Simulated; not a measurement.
# Single-point calculation of LiH3

The run: single-point calculation of LiH3 (Cmcm, 8 atoms in the cell). Method and program: DFT, PBE, plane waves, PAW, no spin polarisation.

The structure was made by swapping elements on the sites of another compound; it need not be a known phase.

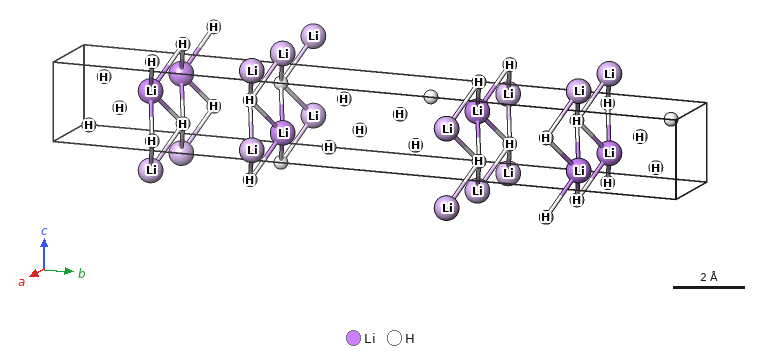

The structure as given in the input (ball-and-stick view of the cell 2 times as large as that of the calculation, set on its symmetry axes, seen slightly off an axis; neighbours outside the cell are drawn fainter).

Input file
```yaml
crystal:
  lattice:
    - [1.1593129051, -9.5359549373, 0.0]
    - [1.1593129051, 9.5359549373, 0.0]
    - [0.0, 0.0, 2.3138461559]
  atoms:
    - { symbol: Li, position: [0.1563679029, 0.8436320971, 0.25] }
    - { symbol: Li, position: [0.8436320971, 0.1563679029, 0.75] }
    - { symbol: H, position: [0.3162065522, 0.6837934478, 0.25] }
    - { symbol: H, position: [0.6837934478, 0.3162065522, 0.75] }
    - { symbol: H, position: [0.5570453462, 0.4429546538, 0.25] }
    - { symbol: H, position: [0.4429546538, 0.5570453462, 0.75] }
    - { symbol: H, position: [0.0573297328, 0.9426702672, 0.75] }
    - { symbol: H, position: [0.9426702672, 0.0573297328, 0.25] }
basis:
  ecutwfc: 420
kpoints:
  mp_grid: { grid: [16, 16, 16] }
hamiltonian:
  xc: pbe
scf:
  occupations: { method: tetrahedron }
  eigensolver: { kind: davidson }
output:
  forces: true
  eigenvalues: true
  stress: true
```

Hardware: 1 thread of Intel Xeon (Granite Rapids), 192 GiB of memory available, shared host.

Launch command:
```bash
dft run input.yaml --threads 1 --pin off --max-ram 2560MiB --backend cpu --events-out ev --progress --plain --runs-dir out
```

Log
```
Warning: output.forces, output.stress, relax.cell or npt_langevin: where a Kohn–Sham band that disperses or a degenerate level is filled in part under the method tetrahedron, the forces or the stress that this run publishes need not agree with its energy (scf.occupations.method in the input reference, under Limitations); prefer a smearing scheme for the forces or the stress
basis.fft_grid_basis auto: the FFT boxes are laid along the combinations [[1, 1, 0], [0, 1, 0], [0, 0, 1]] of the cell's own vectors, 2.319, 9.606 and 2.314 Å long. The dense box has 16×72×16 points. Along the cell's own vectors, as sized, it would have 72×72×16, 4.50 times as many. Of the 8 symmetry operations that the crystal satisfies within crystal.symmetry.tolerance (time reversal apart; of a slab, those that keep its plane) the dense box along the cell's own vectors carries 8, and the one as laid loses 4 of those. basis.fft_grid_basis: typed keeps the cell's own vectors: state it where this run's energies or levels are differenced outside the engine with another run's, or held beside a run that keeps those vectors.
Engine: dft, x86_64-unknown-linux-gnu
Pseudopotentials: kind: paw
Pseudopotential: Li, paw, valence charge 3, recommended cutoff 420 eV (normal), Li.paw
Pseudopotential: H, paw, valence charge 1, recommended cutoff 420 eV (normal), H.paw
Functional definition: PBE
  parameter kappa = 0.804
  parameter beta = 0.06672455060314922
  exchange = pbe_x(kappa = kappa, mu = beta*pi^2/3)
  correlation = pbe_c(beta = beta)
davidson cushion auto → on  (no smearing: the cushion is to keep the highest requested band from converging to the state above it; pin scf.eigensolver.cushion to override)
Crystal: 8 atoms, lattice volume = 51.160 Å³
Basis set: ecut = 420 eV, 995 PW (Γ), FFT grids on a1+a2, a2, a3, exchange–correlation on 32×144×32 points (8 copies of the dense FFT grid, shifted against one another)
Bands: 14, of which v1, the nominal top of the filled ones, is band 6 counted from 1 (5 counted from 0)
Symmetry: 8 space group operations
Space group: Cmcm (ITA 63), of the structure as read, at distance tolerance 3.7e-5 Å
k-points: 657 of 4096
Non-local potential: Li, projectors of the file, l = 0: 3, l = 1: 2, l = 2: 1
Non-local potential: H, projectors of the file, l = 0: 2, l = 1: 1
PAW form: soft (Blöchl's): semilocal exchange-correlation on the pseudo side does not see the compensation charge
PAW one-centre angular grid: Li, 110 points (default); XC on 64 Gauss nodes
PAW one-centre angular grid: H, 110 points (default); XC on 64 Gauss nodes
Initial density: superposition of atomic densities (neutral atoms: chi_scale 0, normalization atom), corrected by the library's trained network
Initial wavefunctions: pseudopotential atomic-orbital guess
Functional: x = pbe(κ = 0.804, μ = 0.2195149727645171), c = pbe(β = 0.06672455060314922)
SCF iter   1: F=—  HF=-500.209187 eV  |F-HF|=—  |Δ(HF+E_count)|=         —  Δρ=4.16e-3  dr2=3.47e-2  ethr=1.77e-3  ⟨swp⟩=7.0  Hψ=47031  notcnv=0
preconditioner: auto → none  [metal: no gap  n_scr=6 (ndim 8)  ℏωp=14.7 eV  f_vac=0.000  sad-step TF]
SCF iter   2: F=—  HF=-500.209027 eV  |F-HF|=—  |Δ(HF+E_count)|=   1.60e-4  Δρ=2.55e-3  dr2=1.71e-2  ethr=2.89e-4  ⟨swp⟩=2.0  Hψ=21058  notcnv=0  defer=1
SCF iter   3: F=—  HF=-500.208104 eV  |F-HF|=—  |Δ(HF+E_count)|=   9.22e-4  Δρ=1.15e-3  dr2=2.50e-3  ethr=1.43e-4  ⟨swp⟩=3.0  Hψ=23254  notcnv=0
SCF iter   4: F=—  HF=-500.207930 eV  |F-HF|=—  |Δ(HF+E_count)|=   1.75e-4  Δρ=1.15e-3  dr2=5.19e-3  ethr=2.08e-5  ⟨swp⟩=3.1  Hψ=23714  notcnv=1  defer=19
iter 5 solved again at ethr=4.00e-7 eV; its pass at ethr=2.08e-5 eV (dr2=4.81e-5 eV) is discarded
SCF iter   5: F=—  HF=-500.207647 eV  |F-HF|=—  |Δ(HF+E_count)|=   2.83e-4  Δρ=1.47e-4  dr2=4.79e-5  ethr=4.00e-7  ⟨swp⟩=3.0  Hψ=44580  notcnv=0  defer=25
SCF iter   6: F=—  HF=-500.207675 eV  |F-HF|=—  |Δ(HF+E_count)|=   2.78e-5  Δρ=3.60e-5  dr2=3.92e-7  ethr=3.99e-7  ⟨swp⟩=2.7  Hψ=21792  notcnv=0  defer=3
SCF iter   7: F=-500.207676 eV  HF=-500.207676 eV  |F-HF|=1.58e-8  |Δ(HF+E_count)|=   1.45e-6  Δρ=6.23e-6  dr2=1.20e-8  ethr=3.27e-9  ⟨swp⟩=4.1  Hψ=28600  notcnv=0  defer=12
SCF 1 converged in 7 iterations: F = -500.207676 eV  dr2 = 1.20e-8
  Residual-converged pass: ⟨swp⟩=2.2  Hψ=16038  notcnv=0  max |occ|·‖R‖ = 6.7e-6 eV (tolerance 6.7e-6 eV)  dr2=1.21e-8  dr2_onsite=4.21e-10  max |Δocc| = 7.9e-11
  greatest PAW one-centre occupation: 1.000 electrons in one spin orbital (limit 2), on the Li atom at site 1 (counted from 0), in its partial waves of l = 0
```

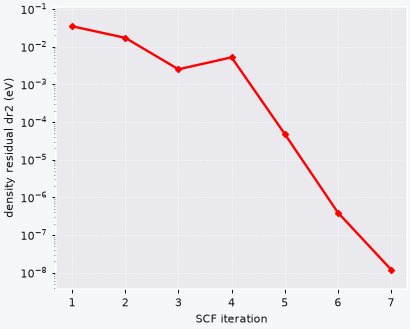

Convergence of the self-consistent field: density residual dr2 against the SCF iteration. The residual comes down, with one marked jump up, by a factor of about 2, at step 4.

```
SCF converged after 7 iterations
Stability not checked: this state was not tested for a lower state beside it, because cold or Methfessel-Paxton smearing, or corrected tetrahedra, fill the levels in a way that the test cannot read (fill_not_monotonic; see scf.lower_state_search)
Free energy (F): -500.207676 eV
Harris-Foulkes:  -500.207676 eV  (|F-HF|=1.58e-8)
Internal energy: -500.207577 eV  (E = F + TS)
E sigma→0 (E₀):  -500.207676 eV
Entropy (-TS):   -0.000100 eV (-0.012 meV/atom)
Fermi energy:    0.507337 eV
--- Per-component energies (eV) ---
  E_band       = -200.047314
  E_kinetic    = 119.684327
  E_local      = -332.033453  (includes V_loc(G=0)·N_el)
  E_nonlocal   = -58.303611
  E_hartree    = 96.734232
  E_xc         = -72.957902
  E_vxc        = -94.406122  (∫ρ·V_xc dr)
  E_paw        = -44.627074  (= ΣΔE_a)
  E_vpaw       = -28.451511  (= ΣTr[D̂ρ^β])
  E_aug_tail   = -0.005761  (compensation charges beyond the density's cutoff)
  E_ewald      = -208.698334
  E_smearing   = -0.000100  (= −TS)
  E_closure    = 0.000000  (closes the sum)
  Σ components = -500.207676   (vs F -500.207676, Δ=0.00e0)
--- Forces (eV/Å), atoms counted from 1 ---
  atom   1  Li     0.00000000     0.01254893     0.00000000
  atom   2  Li     0.00000000    -0.01254893     0.00000000
  atom   3  H      0.00000000    -0.00653322     0.00000000
  atom   4  H      0.00000000     0.00653322     0.00000000
  atom   5  H      0.00000000    -0.00552740     0.00000000
  atom   6  H      0.00000000     0.00552740     0.00000000
  atom   7  H      0.00000000    -0.01255722     0.00000000
  atom   8  H      0.00000000     0.01255722     0.00000000
  max |Σ_I F_I| component: 3.47e-18 eV/Å
--- Stress (GPa, compression-positive) ---
        0.008490       0.000000       0.000000
        0.000000      -0.273727       0.000000
        0.000000       0.000000       0.293763
  P = ⅓ Tr σ = 0.0095 GPa (0.095 kbar)
--- Band table (eV; the first three rows and the last of 657) ---
  k-point 0: bands = ["-43.8538", "-43.8532", "-9.2405", "-7.5961", "-4.5554", "-2.9313", "2.5370", "6.5165", "8.9492", "10.3348", "10.3447", "16.4294", "18.8907", "18.9102"]
  k-point 1: bands = ["-43.8493", "-43.8487", "-9.1378", "-7.4971", "-4.4912", "-2.8857", "2.6331", "6.6132", "8.9944", "9.8829", "10.0323", "16.4819", "17.5852", "18.4860"]
  k-point 2: bands = ["-43.8365", "-43.8360", "-8.8302", "-7.2004", "-4.3021", "-2.7526", "2.9209", "6.9037", "8.6208", "8.9751", "9.2763", "15.6657", "16.4003", "17.3884"]
  k-point 656: bands = ["-43.7352", "-43.7352", "-3.1647", "-3.1647", "-2.0839", "-2.0839", "-0.5224", "-0.5224", "7.4201", "7.4201", "10.3468", "10.3468", "11.4227", "11.4227"]
```

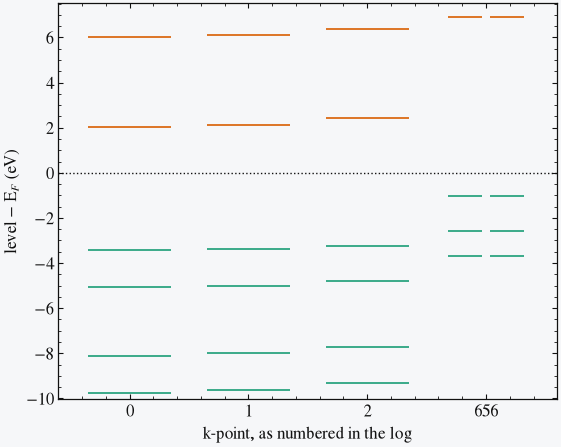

Kohn–Sham levels near the Fermi level (dotted) at the few k-points that the log prints; levels within 0.02 eV of each other stand side by side. The system is metallic on the full mesh.

Results in brief

```json
{"quantity": "outcome", "value": "converged"}
{"quantity": "space group (tolerance 0.01 Å)", "value": "Cmcm (63)"}
{"quantity": "electrons treated", "value": "12"}
{"quantity": "free energy", "value": "−500.2077 eV"}
{"quantity": "Fermi energy", "value": "0.507 eV"}
{"quantity": "gap on the k-point mesh", "value": "none (metallic)"}
{"quantity": "pressure", "value": "0.01 GPa"}
{"quantity": "largest force (length of the vector)", "value": "0.013 eV/Å"}
{"quantity": "wall time", "value": "14 s"}
{"quantity": "peak memory", "value": "0.59 GiB"}
```

Remarks

Settings chosen away from the usual ones: scf.occupations.width removed; scf.occupations.method set to tetrahedron (from gaussian); scf.eigensolver.kind set to davidson. The program warns: forces and stress from tetrahedron occupations may miss the slope of the energy.
